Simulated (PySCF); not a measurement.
**C₅H₁₁FOSi: density, localisation and related maps**

```xyz
19

C     2.3081   -0.1140    0.1097
C     0.8851   -0.0906   -0.3762
C     0.4226    1.3619   -0.4333
O    -0.8972    1.3562   -0.9452
C    -1.9395    1.0168   -0.1504
C    -1.9177   -0.4818    0.1468
F    -2.3267   -1.2003   -0.9879
Si   -0.2482   -1.3309    0.7315
H     3.0237   -0.6148   -0.5011
H     2.5935    0.9395    0.0087
H     2.3396   -0.3295    1.1417
H     0.7982   -0.5623   -1.3752
H     1.0110    1.7987   -1.2376
H     0.4975    1.8487    0.5375
H    -1.7648    1.5330    0.9164
H    -2.9147    1.1700   -0.6750
H    -2.7109   -0.6209    0.8587
H     0.0237   -1.1588    2.2172
H    -0.1327   -2.7081    0.3546
```

Geometry: GFN2-xTB, MD frame at 250 fs, 400 K.

Theory: PBE0/pcSseg-1, SCF density, gas phase, non-relativistic in PySCF 2.14.0.

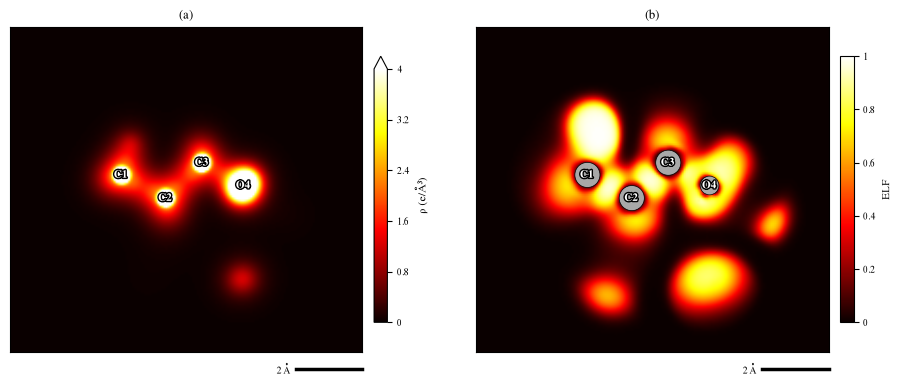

Figure 1. (a) total electron density; (b) electron localisation function on the plane of atoms C2, C3 and O4. Grey discs cover the atomic cores in the ELF map.

**Read the bonding off the picture.**

- The plane passes through C and O nuclei.
- C–C (1.50 Å): ρ at the midpoint is about 1.7 e/Å³; the ELF peaks at about 0.95 between the atoms (localised, covalent bonding).
- C–O (1.42 Å): the density is about 2 e/Å³ at the midpoint, with its minimum of 1.7 e/Å³ about 0.5 Å from C; the ELF peaks at about 0.90 between the atoms; a shared but strongly polarised pair.
- The ELF also peaks beside F7 and O4, away from the bonds: lone-pair regions.

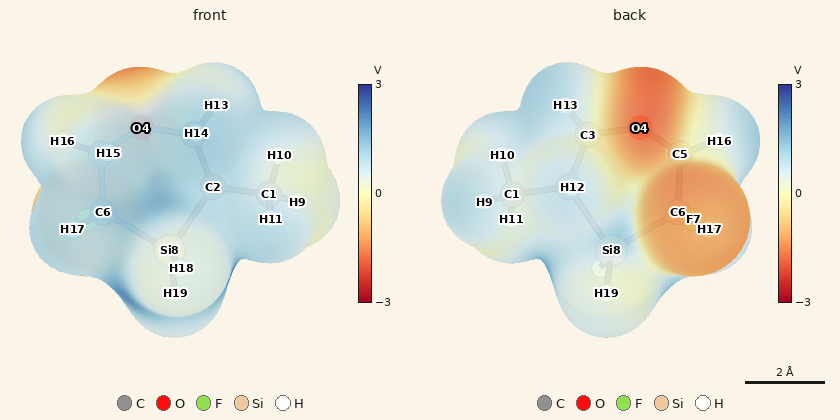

Figure 2. The electrostatic potential painted on the density surface at 0.004 e/bohr³, seen from the front and from behind; the colour scale runs from red (negative) to blue (positive).

**Which sites attract a positive test charge, and which a negative one?**

A positive charge is drawn to the negative regions and a negative charge to the positive ones. The most negative region (about −1.8 V, or −42 kcal/mol for a unit charge) lies over O4, the most positive (about +2.0 V, or +46 kcal/mol for a unit charge) over Si8. O4 is a likely acceptor of a hydrogen bond.

**What dipole moment does the calculation give?**

Its dipole moment is 2.33 D.

Cost: the PBE0/pcSseg-1 NMR shielding run behind this (19 atoms in its input) needed 94 s of wall time on one thread (processor not recorded).
